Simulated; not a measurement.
# Bands of InCl₃ monolayer along high-symmetry lines in an electric field

InCl₃ monolayer; a = 6.470 Å in the plane. Computed with PBE (a plane-wave cutoff of 420 eV and 12 × 12 × 1 k-points). The field stands at right angles to the layer. Each panel has its zero at its own valence-band top.

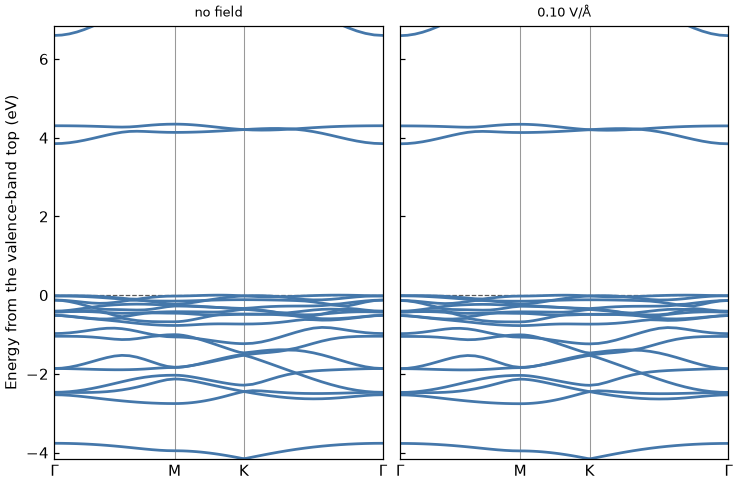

```
   field  gap on the path (eV)  smallest vertical gap (eV)                                     valence top  conduction bottom
no field                  3.85                        3.87  between Γ and K (about 31 % of the way from Γ)                  Γ
0.10 V/Å                  3.85                        3.86  between Γ and K (about 31 % of the way from Γ)                  Γ
```

The gap on this path changes by less than 0.01 eV. PBE as a rule gives too small a gap, so the measured one is probably larger. Spin–orbit coupling is left out.

What the underlying runs cost (PBE-D3(BJ), InCl3, 8 atoms, k-mesh 12×12×1, cutoff 420 eV), all on 2 threads of Intel Xeon Platinum 8488C (Sapphire Rapids), shared host:

| run | wall time |
| --- | --- |
| SCF, bands and DOS | 43 s |
| SCF and bands | 40 s |
